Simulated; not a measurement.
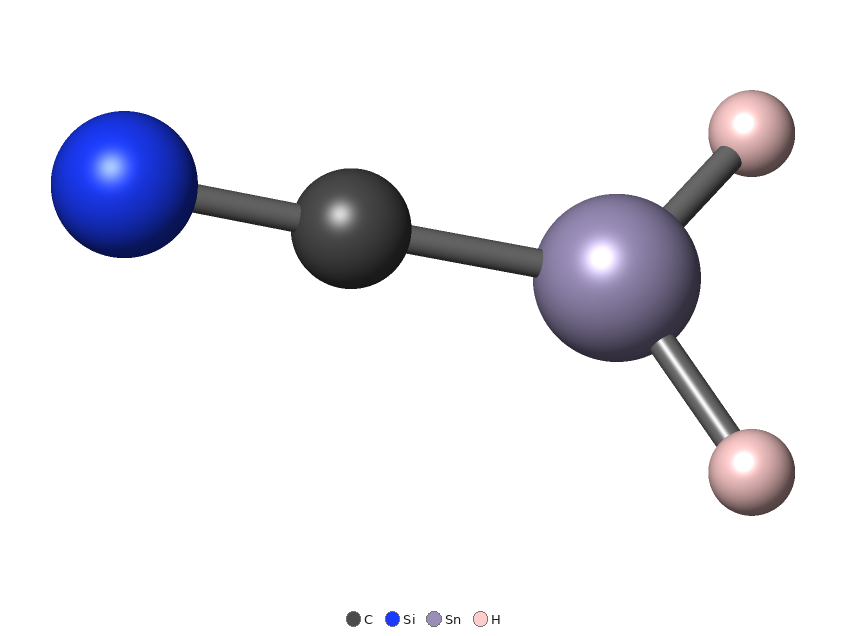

The computed structure is the end point of a PBE0-D4/def2-TZVP optimisation. No frequency run is at hand to confirm it as a minimum. Level of theory: RKS PBE0-D4/def2-TZVPP, core potentials on Sn.

What does the calculation give?

The species is CH2SiSn.
- HOMO energy (Kohn–Sham orbital): −6.24 eV
- LUMO energy (Kohn–Sham orbital): −2.94 eV
- HOMO–LUMO gap: 3.30 eV

Time and hardware: the PBE0-D4/def2-TZVPP run behind this (5 atoms in its input) needed 2.1 s (wall time) on 2 threads of Arm Neoverse V2. The host was shared with other jobs. The program was a development build.
